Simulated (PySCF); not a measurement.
**Si₃H₈O: NMR shielding calculation**

- system: Si₃H₈O
- method: GIAO PW91/aug-pcSseg-1 NMR shielding, non-relativistic, gas phase (PySCF 2.14.0)

The geometry comes from this level: GFN2-xTB. It belongs to a series of runs on one base structure; here: PW91/aug-pcSseg-1; grid level 4. Figures and captions count atoms from 1; the log counts them from 0 in places.

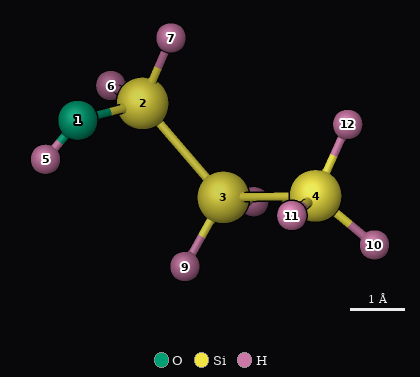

Figure 1. The structure (ball-and-stick view, seen at a tilt; atoms are numbered from 1 in the order of the input).

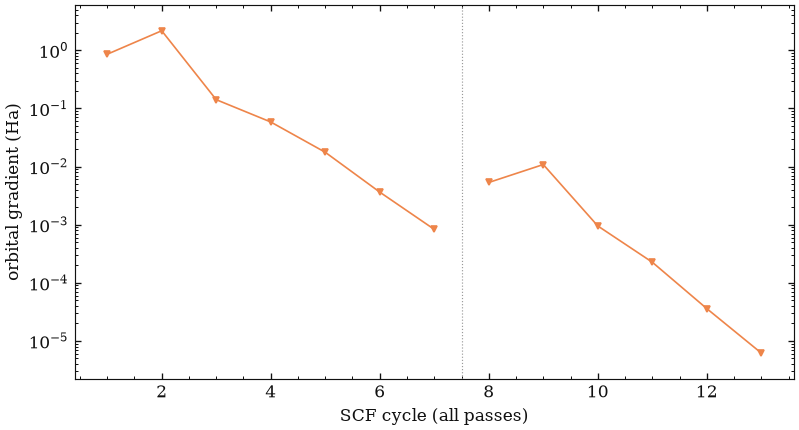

Figure 2. Convergence of the self-consistent field: orbital gradient against the SCF cycle. The dotted line marks the change from a coarse to the final integration grid. The first 7 cycles use a coarse grid, the final grid takes over at cycle 8, and the field converges after 13 cycles in all.

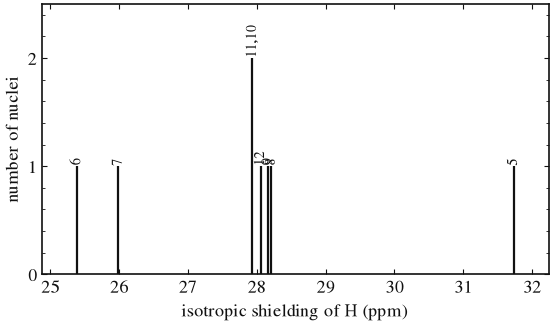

Figure 3. Isotropic shieldings of the hydrogen nuclei in this fixed geometry, labelled by atom number; shielding grows to the right, so chemical shift grows to the left. The least shielded is H6 (25.4 ppm), the most shielded H5 (31.7 ppm).

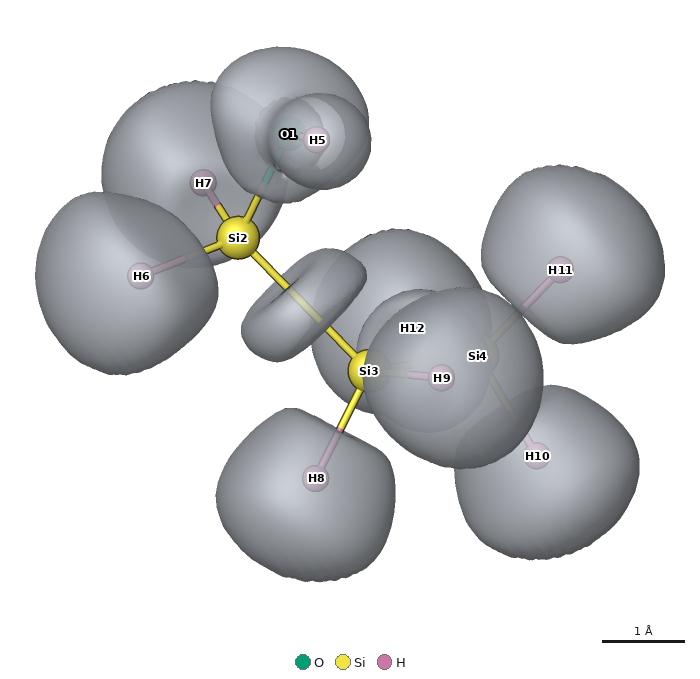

Figure 4. Isosurface of the electron localisation function at 0.75 (grey), seen at an oblique angle. Core shells and regions of very low density are left out. Profiles from the grid: Si–O (1.63 Å): the ELF peaks at about 0.85 between the atoms, which marks a polar covalent bond.

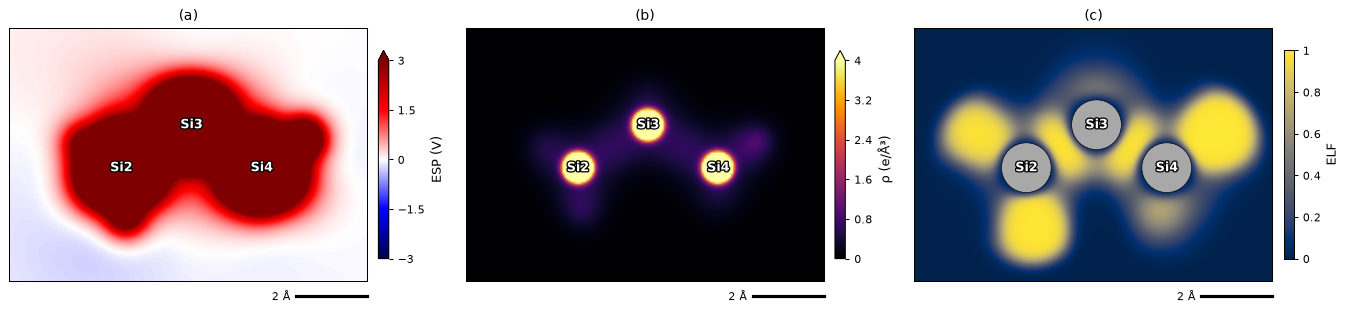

Figure 5. (a) electrostatic potential; (b) total electron density; (c) ELF on the plane of atoms Si2, Si3 and Si4. Grey discs, where drawn, cover atomic cores. Atoms in the plane: Si. The potential has no marked negative region in this plane.

These pictures come from the run below.

Input file
```
{"job": {"kind": "nmr", "xc": "PW91", "basis": "aug-pcSseg-1", "pop": false, "grid": 4}, "charge": 0, "multiplicity": 1}
O      2.505089     0.794436     0.424843
Si     1.525800    -0.449637     0.822034
Si    -0.236006    -0.617309    -0.666602
Si    -2.123885     0.640136    -0.210425
H      2.982917     0.825318    -0.398059
H      2.343359    -1.667461     0.925069
H      1.137359    -0.033647     2.166692
H     -0.613914    -2.036425    -0.790742
H      0.223923    -0.292972    -2.035567
H     -3.307903     0.218474    -0.964278
H     -1.942026     2.064743    -0.505311
H     -2.493514     0.553658     1.206319
```

The first line tells a small driver script what to run in PySCF; the rest is the geometry in Å.

Run as:
```bash
OMP_NUM_THREADS=1 python <driver script> task.json out
```

The program's output
```
coarse grid: 10920 points
cycle   1  E = -948.2608971685  dE =  9.984e-02  |g| = 8.550e-01  |ddm| = 3.914e+00
cycle   2  E = -947.3884950003  dE =  8.724e-01  |g| = 2.169e+00  |ddm| = 4.201e+00
cycle   3  E = -948.3873329232  dE = -9.988e-01  |g| = 1.414e-01  |ddm| = 3.836e+00
cycle   4  E = -948.3928848532  dE = -5.552e-03  |g| = 5.845e-02  |ddm| = 5.090e-01
cycle   5  E = -948.3940805217  dE = -1.196e-03  |g| = 1.761e-02  |ddm| = 2.338e-01
cycle   6  E = -948.3941900924  dE = -1.096e-04  |g| = 3.634e-03  |ddm| = 6.345e-02
cycle   7  E = -948.3941941340  dE = -4.042e-06  |g| = 8.302e-04  |ddm| = 1.077e-02
final grid: 240680 points
cycle   8  E = -948.4320080948  dE = -2.492e-05  |g| = 5.322e-03  |ddm| = 1.120e-01
cycle   9  E = -948.4319918026  dE =  1.629e-05  |g| = 1.083e-02  |ddm| = 1.843e-02
cycle  10  E = -948.4320130982  dE = -2.130e-05  |g| = 9.512e-04  |ddm| = 1.308e-02
cycle  11  E = -948.4320132857  dE = -1.875e-07  |g| = 2.262e-04  |ddm| = 2.027e-03
cycle  12  E = -948.4320133046  dE = -1.892e-08  |g| = 3.599e-05  |ddm| = 7.129e-04
cycle  13  E = -948.4320133051  dE = -4.788e-10  |g| = 6.190e-06  |ddm| = 1.331e-04
converged SCF energy = -948.4320133051

GIAO shielding tensors (ppm)
atom      isotropic    diamagn.    paramagn.     s11        s22        s33       span
  0 O      313.368     393.291     -79.922    263.606    322.562    353.937     90.330
  1 Si     346.292     876.455    -530.163    276.686    323.470    438.718    162.032
  2 Si     465.366     882.168    -416.802    447.934    465.991    482.172     34.237
  3 Si     447.927     880.076    -432.149    433.120    446.171    464.490     31.369
  4 H       31.730      33.540      -1.810     24.227     27.254     43.710     19.483
  5 H       25.383      25.734      -0.351     21.554     24.615     29.981      8.427
  6 H       25.989      26.724      -0.734     22.917     25.379     29.672      6.756
  7 H       28.212      29.580      -1.368     24.563     26.160     33.913      9.350
  8 H       28.162      30.802      -2.640     25.148     25.999     33.337      8.188
  9 H       27.938      28.649      -0.711     24.576     25.544     33.692      9.116
 10 H       27.935      29.086      -1.151     24.818     25.772     33.215      8.397
 11 H       28.055      28.700      -0.645     24.717     26.072     33.376      8.659
```

Results in brief

| quantity | value |
| --- | --- |
| outcome | converged |
| total energy | −948.432013 hartree |
| HOMO | −6.79 eV |
| LUMO | −1.70 eV |
| dipole moment | 1.22 D |
| isotropic shielding, O | 313.4 ppm |
| isotropic shielding, Si | 346.3 to 465.4 ppm |
| isotropic shielding, H | 25.4 to 31.7 ppm |
| hardware | 1 CPU thread, shared host |
| wall time | 48 s |
| peak memory | 0.67 GiB |

Notes

Settings chosen away from the usual ones: PW91/aug-pcSseg-1; grid level 4.

Hardware: one thread of Intel Xeon Platinum 8488C. The machine was shared with other jobs.
